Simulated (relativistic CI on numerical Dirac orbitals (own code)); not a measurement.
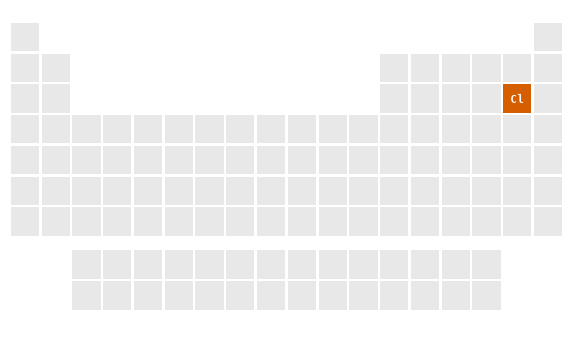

Fig. 1: The place of chlorine in the periodic table.

# Relativistic CI calculation for Cl²⁺

System: Cl²⁺.
Method: Dirac-Coulomb-Breit CI, KLI orbitals optimised for each configuration, model QED (radiative potential, 1s self-energy scaled to tabulated hydrogen-like ionisation energies), numerical settings as typed (relativistic CI on numerical Dirac orbitals, in-house).

### What the run reported

| quantity | value |
| --- | --- |
| outcome | refused by the program |
| hardware | 1 CPU thread, shared host |

### What went wrong

One thing in this input was made wrong on purpose: grid. The program refused the input; the driver noted: the grid has 29 points, outside 40 to 4096.

### Input file
```
atom Cl  Z=17  charge=2  electrons=15
nucleus A=35  rms_radius_fm=3.3654
hamiltonian dirac-coulomb  breit=on  qed=on  c_scale=1
orbitals kli  potential=per-configuration
slater_scale 1
correlation none
mixing on
grid step=0.6 r_max=34.3
scf mixing=0.4 start=green max_iterations=77 tolerance=2e-08 node_fill=0.05
configurations
  [Ne] 3s2 3p3
  [Ne] 3s 3p4
end
```

Launched within a batch (the task file carries these settings):
```bash
python <driver script> task.json out
```

The program writes its results to a structured record and prints no log; tables and figures of this report are taken from that record.
